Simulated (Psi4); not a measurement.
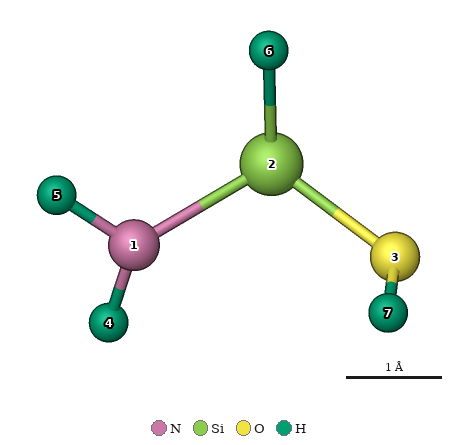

Fig. 1: The input geometry (ball-and-stick view, seen at a tilt; atoms are numbered from 1 in the order of the input). Bond lengths as drawn: H–N 1.01 Å, H–O 0.96 Å, H–Si 1.50 Å, N–Si 1.72 Å and O–Si 1.65 Å.

**Single-point calculation, with input and output: SiNH4O**

- system: SiNH4O, multiplicity 4
- method: B3LYP/6-31G*, UKS (Psi4 1.11)

The run did not end well. The geometry is that of the parent species in another charge or spin state. The geometry comes from this level: PBE0-D4/def2-TZVP.

## The input (h4nosi_ase.py)
```python
import numpy as np
from ase.calculators.psi4 import Psi4
from ase import Atoms

mol = Atoms(['N', 'Si', 'O', 'H', 'H', 'H', 'H'], positions=[
    [-0.694900, 0.548300, -0.575200],
    [0.293100, 0.159000, 0.781300],
    [1.622900, -0.672400, 0.270300],
    [-0.355900, 1.168100, -1.294800],
    [-1.685800, 0.673200, -0.432900],
    [-0.599100, -0.661900, 1.664700],
    [1.480900, -1.282400, -0.459000],
])
calc = Psi4(atoms=mol, method='b3lyp', basis='6-31G*', memory='2200MB', num_threads=1, charge=0, multiplicity=4, label='calc', reference='uks')
calc.psi4.set_options({'puream': False, 'e_convergence': 1e-09, 'd_convergence': 1e-06, 'scf_type': 'pk', 'dft_radial_points': 99, 'dft_spherical_points': 590, 'maxiter': 150, 'damping_percentage': 30, 'guess': 'sap'})
mol.calc = calc

print(f'energy: {mol.get_potential_energy():.6f} eV')
```

Hardware: 1 thread of Intel Xeon (Granite Rapids), 32 GiB of memory available, shared host.

Launched with:
```bash
python h4nosi_ase.py
```

## What the program printed
```
=> Loading Basis Set <=

    Name: 6-31G*
    Role: ORBITAL
    Keyword: BASIS

         ---------------------------------------------------------
                                   SCF
                              UKS Reference
                        1 Threads,   2098 MiB Core
         ---------------------------------------------------------

  ==> Geometry <==

    Molecular point group: c1
    Full point group: C1

    Geometry (in Angstrom), charge = 0, multiplicity = 4:

       Center              X                  Y                   Z               Mass
    ------------   -----------------  -----------------  -----------------  -----------------
         N           -1.069999038298     0.527859626059    -0.859060984054    14.003074004430
         SI          -0.081999038298     0.138559626059     0.497439015946    27.976926534650
         O            1.247800961702    -0.692840373941    -0.013560984054    15.994914619570
         H           -0.730999038298     1.147659626059    -1.578660984054     1.007825032230
         H           -2.060899038298     0.652759626059    -0.716760984054     1.007825032230
         H           -0.974199038298    -0.682340373941     1.380839015946     1.007825032230
         H            1.105800961702    -1.302840373941    -0.742860984054     1.007825032230

  Running in c1 symmetry.

  Rotational constants: A =      0.80838  B =      0.24625  C =      0.19927 [cm^-1]
  Rotational constants: A =  24234.56986  B =   7382.40498  C =   5974.09148 [MHz]
  Nuclear repulsion =  111.033668793337753

  Charge       = 0
  Multiplicity = 4
  Electrons    = 33
  Nalpha       = 18
  Nbeta        = 15

  ==> Algorithm <==

  SCF Algorithm Type is PK.
  DIIS enabled.
  MOM disabled.
  Fractional occupation disabled.
  Guess Type is SAP.
  Energy threshold   = 1.00e-09
  Density threshold  = 1.00e-06
  Integral threshold = 1.00e-12

  ==> Primary Basis <==

  Basis Set: 6-31G*
    Blend: 6-31G*
    Number of shells: 28
    Number of basis functions: 57
    Number of Cartesian functions: 57
    Spherical Harmonics?: false
    Max angular momentum: 2

  ==> DFT Potential <==

   => LibXC <=

    Version 7.1.2

   => Composite Functional: B3LYP <=

    B3LYP Hyb-GGA Exchange-Correlation Functional

    Deriv               =              1
    GGA                 =           TRUE
    Meta                =          FALSE

    Exchange Hybrid     =           TRUE
    MP2 Hybrid          =          FALSE

   => Exchange Functionals <=

    0.0800   Slater exchange
    0.7200         Becke 88

   => Exact (HF) Exchange <=

    0.2000               HF

   => Correlation Functionals <=

    0.1900   Vosko, Wilk & Nusair (VWN5_RPA)
    0.8100   Lee, Yang & Parr

   => LibXC Density Thresholds  <==

    XC_HYB_GGA_XC_B3LYP:  1.00E-15

   => Molecular Quadrature <=

    Radial Scheme          =       TREUTLER
    Pruning Scheme         =           NONE
    Nuclear Scheme         =       TREUTLER

    Blocking Scheme        =         OCTREE
    BS radius alpha        =              1
    Pruning alpha          =              1
    Radial Points          =             99
    Spherical Points       =            590
    Total Points           =         390805
    Total Blocks           =           2819
    Max Points             =            256
    Max Functions          =             57
    Weights Tolerance      =       1.00E-15

  ==> Integral Setup <==

  Using in-core PK algorithm.
   Calculation information:
      Number of atoms:                   7
      Number of AO shells:              28
      Number of primitives:             73
      Number of atomic orbitals:        57
      Number of basis functions:        57

      Integral cutoff                 1.00e-12
      Number of threads:                 1

  Performing in-core PK
  Using 2734062 doubles for integral storage.
  We computed 80312 shell quartets total.
  Whereas there are 82621 unique shell quartets.

  ==> DiskJK: Disk-Based J/K Matrices <==

    J tasked:                  Yes
    K tasked:                  Yes
    wK tasked:                  No
    Memory [MiB]:              999
    Schwarz Cutoff:          1E-12

  Cached 100.0% of DFT collocation blocks in 0.560 [GiB].

  Minimum eigenvalue in the overlap matrix is 9.2164203842E-03.
  Reciprocal condition number of the overlap matrix is 1.5473035199E-03.
    Using symmetric orthogonalization.

  ==> Pre-Iterations <==

  ==> SAP guess <==

   => Molecular Quadrature <=

    Radial Scheme          =       TREUTLER
    Pruning Scheme         =           NONE
    Nuclear Scheme         =       TREUTLER

    Blocking Scheme        =         OCTREE
    BS radius alpha        =              1
    Pruning alpha          =              1
    Radial Points          =             99
    Spherical Points       =            590
    Total Points           =         390805
    Total Blocks           =           2819
    Max Points             =            256
    Max Functions          =             57
    Weights Tolerance      =       1.00E-15

   -------------------------------------------------------
    Irrep   Nso     Nmo     Nalpha   Nbeta   Ndocc  Nsocc
   -------------------------------------------------------
     A         57      57      18      15      15       3
   -------------------------------------------------------
    Total      57      57      18      15      15       3
   -------------------------------------------------------

  ==> Iterations <==

                        Total Energy        Delta E     RMS |[F,P]|

   @UKS iter   1:  -420.21366850509366   -4.20214e+02   2.80906e-02 DIIS/ADIIS
   @UKS iter   2:  -416.09343754060444    4.12023e+00   4.73136e-02 DIIS/ADIIS/DAMP=30%
   @UKS iter   3:  -417.92816721911845   -1.83473e+00   7.74639e-03 DIIS/ADIIS/DAMP=30%
   @UKS iter   4:  -419.95897748466552   -2.03081e+00   1.27082e-02 DIIS/ADIIS/DAMP=30%
   @UKS iter   5:  -421.20704912717775   -1.24807e+00   8.01232e-03 DIIS/ADIIS/DAMP=30%
   @UKS iter   6:  -421.14903871177222    5.80104e-02   5.17480e-03 DIIS/ADIIS/DAMP=30%
   @UKS iter   7:  -421.45302620674522   -3.03987e-01   3.03728e-03 DIIS/ADIIS/DAMP=30%
   @UKS iter   8:  -421.55605192473678   -1.03026e-01   3.13047e-03 DIIS/ADIIS/DAMP=30%
   @UKS iter   9:  -421.56498166250873   -8.92974e-03   1.48131e-03 DIIS/ADIIS/DAMP=30%
   @UKS iter  10:  -421.54665141627970    1.83302e-02   3.43402e-04 DIIS/ADIIS/DAMP=30%
[... 130 lines of further cycles ...]
   @UKS iter 141:  -421.60450372367580    2.75824e-05   3.95426e-05 DIIS/DAMP=30%
   @UKS iter 142:  -421.60438671537696    1.17008e-04   3.97236e-05 DIIS/DAMP=30%
   @UKS iter 143:  -421.60439423526532   -7.51989e-06   3.12051e-05 DIIS/DAMP=30%
   @UKS iter 144:  -421.60456587362626   -1.71638e-04   4.03318e-05 DIIS/DAMP=30%
   @UKS iter 145:  -421.60495258563554   -3.86712e-04   4.21705e-05 DIIS/DAMP=30%
   @UKS iter 146:  -421.60513135836885   -1.78773e-04   3.84796e-05 DIIS/DAMP=30%
   @UKS iter 147:  -421.60474205909952    3.89299e-04   4.56234e-05 DIIS/DAMP=30%
   @UKS iter 148:  -421.60474210922985   -5.01303e-08   4.13652e-05 DIIS/DAMP=30%
   @UKS iter 149:  -421.60460990125631    1.32208e-04   4.20063e-05 DIIS/DAMP=30%
   @UKS iter 150:  -421.60448723380540    1.22667e-04   4.73784e-05 DIIS/DAMP=30%

PsiException: Could not converge SCF iterations in 150 iterations.

  Failed to converge.
```

## Standard output
```
psi4.driver.p4util.exceptions.SCFConvergenceError: Could not converge SCF iterations in 150 iterations.
```

## What the run reported

| quantity | value |
| --- | --- |
| outcome | not converged |
| wall time | 1.7 min |
| peak memory | 0.88 GiB |

## What went wrong

The run did not converge: “psi4.driver.p4util.exceptions.SCFConvergenceError: Could not converge SCF iterations in 150 iterations.” Its last values are not results.
